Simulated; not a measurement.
# Ge_Ga in GaN (F-43m), charge +1, part 2 of 2

Wanted: the geometry of Ge_Ga at charge +1 in GaN (F-43m), and the states that it brings. We take a cell of 54 host atoms with 1 Ga taken out and 1 Ge put in.

Plane-wave PAW DFT, r2SCAN and HSE06; relaxation and single points of a defect supercell at fixed charge in a uniform background.

So far: The structure; Relaxation, r2SCAN.

**3. Single point on the relaxed structure**

Level of this step: plane-wave PAW DFT, r2SCAN; single point of a supercell at fixed charge in a uniform background; PAW set soft_1.

This run also reports how far each state near the gap is spread.

qp1.semi/input.yaml reads:

```yaml
crystal:
  checkpoint: "../qp1.relax.run"
  host: checkpoint
total_charge: 1
basis:
  ecutwfc: 500
  xc_grid: 2
hamiltonian:
  xc: r2scan
  pseudopotentials: { kind: paw, paw: { folder: soft_1 } }
kpoints:
  mp_grid: { grid: [2, 2, 2], shift: [0.5, 0.5, 0.5] }
scf:
  occupations: { method: fixed }
  max_iter: 80
output:
  forces: true
  charged_corrections:
    epsilon: 6.0
    static_epsilon: 10.56
    defect_position: [0.333333, 0.666667, 0.666667]
  eigenvalues: true
  eigenstates: { localisation: true }
checkpoint:
  read: "../qp1.relax.run"
  write: "../qp1.semi.run"
  compress: false
  write_wavefunctions: false
  write_every: 100000
```

Command:

```
$ dft run input.yaml --threads 32 --pin off --max-ram 84787MiB --backend cuda --events-out ev --progress --plain --runs-dir out --max-vram 78GiB
```

Numbers of over 12 decimals in the logs are rounded to 6 here.

Output:

```text
[...]
Warning: at least one further symmetry operation maps every atom of the structure, as the run holds it, onto an atom to within 1.38e-5 (fractional), and is not used: to satisfy it, and what else the atoms miss by up to 2.00e-5, twice [...]
crystal.checkpoint: the structure is that of <dir>, a `relax` run, at its step 4: its result, under r2scan at a charge of 1 e; 54 atoms read, 0 with a starting moment; crystal.structure_sha256 for this input is
[...]
device memory: the entry about to start is reckoned to put 10.9 GiB on a device that reports 176.1 GiB free (of which the cap on the GPU budget leaves the run 78.0 GiB)
GPU FFT provider: cuFFT
GPU libraries: cuBLAS 13.8.1, cuFFT 12.4.0, cuSOLVER 12.3.2
GPU matrix products: emulated (plane waves: as basis.precision tells), large ones in fixed point in workspaces of 1.00 GiB
Crystal: 54 atoms, lattice volume = 614.353 Å³
Basis set: ecut = 500 eV, 15593 PW (Γ), exchange–correlation on 144×144×144 points (8 copies of the dense FFT grid, shifted against one another)
Bands: 297, of which v1, the nominal top of the filled ones, is band 243 counted from 1 (242 counted from 0)
Symmetry: 1 space group operations
[...]
k-points: 4 of 8 (time reversal used)
[...]
Stability of the state it starts from, as read at its close in the unpolarized treatment: not read negative (Ritz values of 1 − χ₀K, real part plus size of imaginary part, from 1.1 to 1.7, by its mixing steps under no symmetry)
[...]
GPU buffer pool allocated for 373248 grid points (all kernels)
GPU transforms: local potential and band sums: pruned to the plane-wave sphere, on 72×72×72
[...]
SCF iter   1: F=—  HF=-113285.081273 eV  |Δ(HF+E_count)|=         —  Δρ=9.03e-7  dr2=5.56e-9  dr2_τ=1.87e-10  Hψ=2931
[...]
SCF iter   2: F=-113285.081273 eV  HF=-113285.081273 eV  |Δ(HF+E_count)|=   2.49e-9  Δρ=6.23e-7  dr2=2.58e-9  dr2_τ=4.33e-11  Hψ=2176
SCF 1 converged in 2 iterations: F = -113285.081273 eV  dr2 = 2.58e-9
[...]
SCF converged after 2 iterations
Free energy (F): -113285.081273 eV
[...]
Internal energy: -113285.081273 eV  (E = F + TS)
E sigma→0 (E₀):  -113285.081273 eV
Fermi energy:    9.395118 eV
[...]
--- Forces (eV/Å), atoms counted from 1 ---
  atom   1  Ga    -0.00041825     0.00012070     0.00003415
  atom   2  N      0.00037096    -0.00062410    -0.00077406
  [... 4 atoms left out ...]
  [... 48 more lines of this table ...]
  max |Σ_I F_I| component: 5.01e-3 eV/Å
--- Charged-cell corrections in eV (Makov–Payne, q = +1.000 e, ε = 6.000 of the electrons, 10.560 with the ions) ---
[...]
E_corr1          = +0.407697  (monopole, q²α_M/2εL)
  F Makov-Payne    = n/a  (the rows are of the electrons' constant alone; dft place-levels tells what screens the charge)
[...]
--- Band table (eV) ---
[...]
```

The job ended after 2.2 s (1 × NVIDIA GB200 with 32 threads of Arm Neoverse V2, shared host; peak memory 1.6 GiB; 14 s of CPU time).

From eigenstates.tsv, first k-point; energies on the run's zero. The participation number counts the atoms that a state is spread over, of 54; bands count from 0.

| spin | band | energy (eV) | occupation | participation | largest share on | share |
| --- | --- | --- | --- | --- | --- | --- |
| both | 237 | 8.696 | 2.00 | 28.9 | N38 | 0.07 |
| both | 238 | 8.710 | 2.00 | 30.6 | N6 | 0.05 |
| both | 239 | 8.930 | 2.00 | 35.5 | N20 | 0.04 |
| both | 240 | 8.930 | 2.00 | 35.5 | N38 | 0.04 |
| both | 241 | 9.395 | 2.00 | 32.8 | N2 | 0.05 |
| both | 242 | 9.395 | 2.00 | 32.8 | N44 | 0.05 |
| both | 243 | 12.231 | 0.00 | 51.8 | Ge35 | 0.03 |
| both | 244 | 13.902 | 0.00 | 38.7 | Ge35 | 0.08 |
| both | 245 | 14.034 | 0.00 | 46.4 | Ge35 | 0.05 |
| both | 246 | 14.035 | 0.00 | 46.4 | Ge35 | 0.05 |
| both | 247 | 14.076 | 0.00 | 48.4 | N36 | 0.04 |

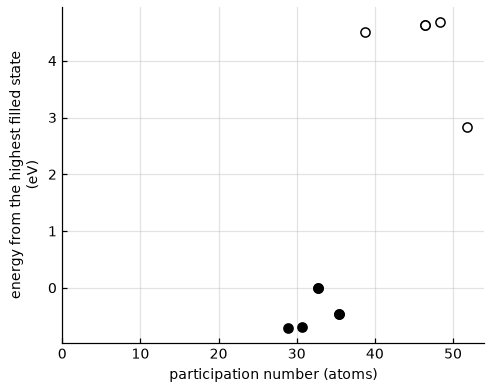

States next to the filling edge at the first k-point: energy against spread. Filled marks are occupied, open marks empty.

Under r2SCAN at the first k-point of a 2×2×2 shifted mesh, the highest filled state is spread over 33 of 54 atoms, and the lowest empty one, 2.84 eV above it, is spread over 52 of 54 atoms.

**4. Single point on the relaxed structure, HSE06**

Exact exchange opens the gap and lessens the self-interaction that spreads bound carriers; this run is a single point, since a relaxation would cost many times more. This run also reports how far each state near the gap is spread.

qp1.hybm/input.yaml, as its differences from qp1.semi/input.yaml of step 3:

```diff
@@ -5,6 +5,6 @@
 basis:
-  ecutwfc: 500
+  ecutwfc: 420
   xc_grid: 2
 hamiltonian:
-  xc: r2scan
+  xc: hse06
   pseudopotentials: { kind: paw, paw: { folder: soft_1 } }
@@ -24,4 +24,3 @@
 checkpoint:
-  read: "../qp1.relax.run"
-  write: "../qp1.semi.run"
+  write: "../qp1.hybm.run"
   compress: false
```

Output:

```text
[...]
davidson cushion auto → on  (no smearing: the cushion is to keep the highest requested band from converging to the state above it; pin scf.eigensolver.cushion to override)
[...]
Crystal: 54 atoms, lattice volume = 614.353 Å³
Basis set: ecut = 420 eV, 12039 PW (Γ), exchange–correlation on 128×128×128 points (8 copies of the dense FFT grid, shifted against one another)
Bands: 297, of which v1, the nominal top of the filled ones, is band 243 counted from 1 (242 counted from 0)
Symmetry: 1 space group operations
[...]
k-points: 4 of 8 (time reversal used)
[...]
SCF iter   1: F=—  HF=-113075.755007 eV  |Δ(HF+E_count)|=         —  Δρ=1.20e-1  dr2=7.44e1  Hψ=3505
[...]
SCF iter   2: F=—  HF=-113059.895736 eV  |Δ(HF+E_count)|=    1.59e1  Δρ=6.33e-2  dr2=1.65e1  Hψ=3213
[...]
SCF 3 converged in 6 iterations: F = -113069.356928 eV  dr2 = 8.86e-9
[...]
hybrid outer 2: dexx = +2.171e-5 eV, tail = 6.26e-7 eV, Δε = 3.18e-3 eV (about 8.85e-5 eV left of the loop's levels), ΔF = 3.15e-3 eV/Å (tail 8.61e-4)
hybrid SCF converged: 2 outer / 13 inner (+8 warm-up), last move |dexx| = 2.17e-5 eV, tail = 6.26e-7 eV
Stability not checked: this state was not tested for a lower state beside it, because the functional holds exact exchange (a hybrid, or Hartree-Fock), whose exchange loop this test does not read (fock_operator; see scf.lower_state_search)
Free energy (F): -113069.356922 eV
[...]
Internal energy: -113069.356922 eV  (E = F + TS)
E sigma→0 (E₀):  -113069.356922 eV
Fermi energy:    8.834299 eV
[...]
--- Forces (eV/Å), atoms counted from 1 ---
  atom   1  Ga     0.00126571     0.00020405     0.00013511
  atom   2  N     -0.00015409    -0.00007324    -0.00007301
  [... 4 atoms left out ...]
  [... 48 more lines of this table ...]
  max |Σ_I F_I| component: 3.00e-5 eV/Å
[...]
E_corr1          = +0.407697  (monopole, q²α_M/2εL)
[...]
--- Band table (eV) ---
[...]
```

Run time: 16 s. Hardware: 1 × NVIDIA GB200 with 32 threads; peak memory 3.4 GiB.

Under HSE06 at a 2×2×2 shifted mesh the largest force component on this structure is 0.05 eV/Å.

Under HSE06 at the first k-point of a 2×2×2 shifted mesh, the highest filled state is spread over 33 of 54 atoms, and the lowest empty one, 3.65 eV above it, is spread over 52 of 54 atoms.

**5. What came out**

```json
{
  "charge": "+1",
  "total moment": "none, the run has no spin polarisation",
  "energy gained in the first finished relaxation of this state as set up": "1.82 eV, from the randomly displaced start",
  "largest displacement from the ideal sites (r2SCAN)": "0.06 Å",
  "neighbours of Ge35 (r2SCAN)": "N 1.89, N 1.89, N 1.89, N 1.89, Ga 3.19, Ga 3.19, Ga 3.19, Ga 3.19, Ga 3.19, Ga 3.19, Ga 3.19, Ga 3.19, Ga 3.19, Ga 3.19 Å",
  "move of Ge35 off its site": "0.00 Å",
  "highest filled state at the first k-point (r2SCAN, 2×2×2 shifted mesh)": "spread over 33 of 54 atoms",
  "lowest empty state at the first k-point (r2SCAN, 2×2×2 shifted mesh)": "2.84 eV above it, spread over 52 of 54 atoms",
  "highest filled state at the first k-point (HSE06, 2×2×2 shifted mesh)": "spread over 33 of 54 atoms",
  "lowest empty state at the first k-point (HSE06, 2×2×2 shifted mesh)": "3.65 eV above it, spread over 52 of 54 atoms"
}
```

**Reading.** At charge +1 the cell relaxes by 1.82 eV from its start (a figure that depends in part on that start) in its first finished relaxation; after the last one (r2SCAN) atoms stand up to 0.06 Å from the ideal sites; at the first k-point (r2SCAN, 2×2×2 shifted mesh) the highest filled state is spread over 33 of 54 atoms and the lowest empty one lies 2.84 eV above it. The energy fell by 1.821 eV from the randomly displaced start; against the sites as typed, N18 ends farthest off, by 0.06 Å, once the mean shift is taken out. Limits (r2SCAN results): r2SCAN makes the gap too small and tends to spread out bound carriers.

[Logs are printed without paths, hosts, clocks, repeated set-up lines and the standing remarks that a program may print on its own settings, such as how far it seeks lower states.]

[Hosts, paths, dates, database ids (printed as entryN), source tags and the programs' standing remarks are cut or masked in the printed files.]

[A defect's name tells the site on which it was built; relaxed atoms can leave that site.]

[For some hosts the program warned that the k-mesh of the response run may be too coarse for force constants and the static dielectric constant; such warnings are not shown here.]
